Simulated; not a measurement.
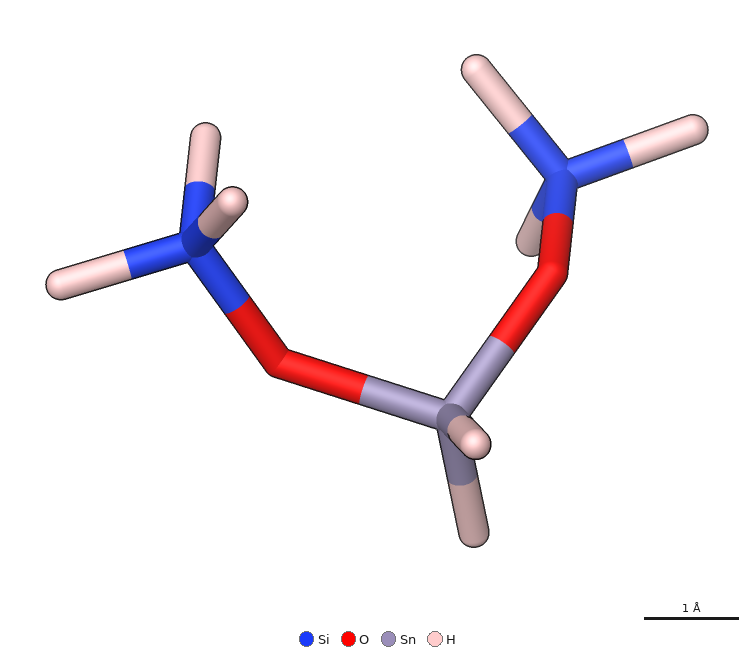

The picture shows the input geometry.

Input:

```yaml
crystal:
  periodic: [false, false, false]
  atoms:
    - {symbol: Si, position_ang: [-1.248778, 1.199088, 1.581247]}
    - {symbol: O, position_ang: [-0.069850, 1.562562, 0.510129]}
    - {symbol: Sn, position_ang: [0.350409, 1.078330, -1.330683]}
    - {symbol: O, position_ang: [0.297667, -0.869893, -1.367265]}
    - {symbol: Si, position_ang: [0.969112, -2.080472, -0.499550]}
    - {symbol: H, position_ang: [-1.408973, 2.337670, 2.522580]}
    - {symbol: H, position_ang: [-2.547160, 0.962953, 0.885385]}
    - {symbol: H, position_ang: [-0.905868, -0.024844, 2.354464]}
    - {symbol: H, position_ang: [-0.902928, 1.589854, -2.351501]}
    - {symbol: H, position_ang: [1.939894, 1.607255, -1.592153]}
    - {symbol: H, position_ang: [2.317879, -1.690415, 0.004907]}
    - {symbol: H, position_ang: [1.110198, -3.274843, -1.372314]}
    - {symbol: H, position_ang: [0.118697, -2.431844, 0.669554]}
basis:
  gaussian: {orbitals: def2-SVP}
hamiltonian: {xc: {name: r2SCAN}}
md: {timestep: 1 fs, n_steps: 30, ensemble: nvt_nose_hoover, temperature: 1500, initial_velocities: maxwell_boltzmann, seed: 203}
```

It was started with:

```sh
dft run in.yaml --threads 4 --pin off --events-out ev --progress --plain --max-ram 11315MiB
```

Output (its end):

```
mean field -25802.60029172 eV, -948.2280710902 hartree, gradient 1.4e-5 eV, S^2 0.000000; 1 other end points of the search recorded, 0 dependent functions left out
the calculation of the forces begins
reference -25802.60030649 eV, -948.2280716328 hartree; 37, 37 occupied and 93, 93 virtual orbitals, 1433 factors
md step    30: t =    30.00 fs  T =  1051.6 K  F+E_penalty+E_count = -25802.60029172 eV  E_kin = 1.495214 eV  conserved = -25801.15246972 eV  (28 SCF iters)
Total energy: -25802.60030649 eV, -948.2280716328 hartree
Atom 0 at    -1.259220     1.268205     1.493328 Å, force    -0.411394    -0.437345    -0.612330 eV/Å
Atom 1 at     0.065897     1.666808     0.589753 Å, force     0.447553     0.190515    -0.188859 eV/Å
Atom 2 at     0.318026     1.103119    -1.313369 Å, force     0.931819    -1.078094     0.830452 eV/Å
Atom 3 at     0.316044    -0.949526    -1.227812 Å, force    -1.411907     1.988828    -0.813297 eV/Å
Atom 4 at     1.030665    -2.252735    -0.572241 Å, force    -0.445419    -0.887498     0.657197 eV/Å
Atom 5 at    -1.732284     2.370805     2.392874 Å, force     0.086021    -0.079344    -0.158285 eV/Å
Atom 6 at    -2.220674     0.945625     0.367587 Å, force    -0.481616     0.043035     0.536308 eV/Å
Atom 7 at    -1.054408     0.019067     2.289216 Å, force     0.006118     0.100973     0.109709 eV/Å
Atom 8 at    -0.885813     1.592302    -2.380758 Å, force    -0.346408    -0.072349    -0.087559 eV/Å
Atom 9 at     1.897255     1.770310    -1.496826 Å, force    -0.164411    -0.310542    -0.192565 eV/Å
Atom 10 at     2.188804    -1.556626    -0.041118 Å, force     1.236212    -0.492183     0.504465 eV/Å
Atom 11 at     1.121637    -3.368385    -1.539622 Å, force     0.581378     0.100393    -0.588212 eV/Å
Atom 12 at     0.350536    -3.133535     0.488301 Å, force    -0.027947     0.933611     0.002976 eV/Å
Dipole moment:    -0.021522     0.396099    -0.358328 e Å
```

Self-consistency was reached.

Timing: the run behind this (13 atoms in its input) took 83 s (wall time) on 4 threads of Arm Neoverse V2. The host was shared, so the time is rough. The program was a development build.
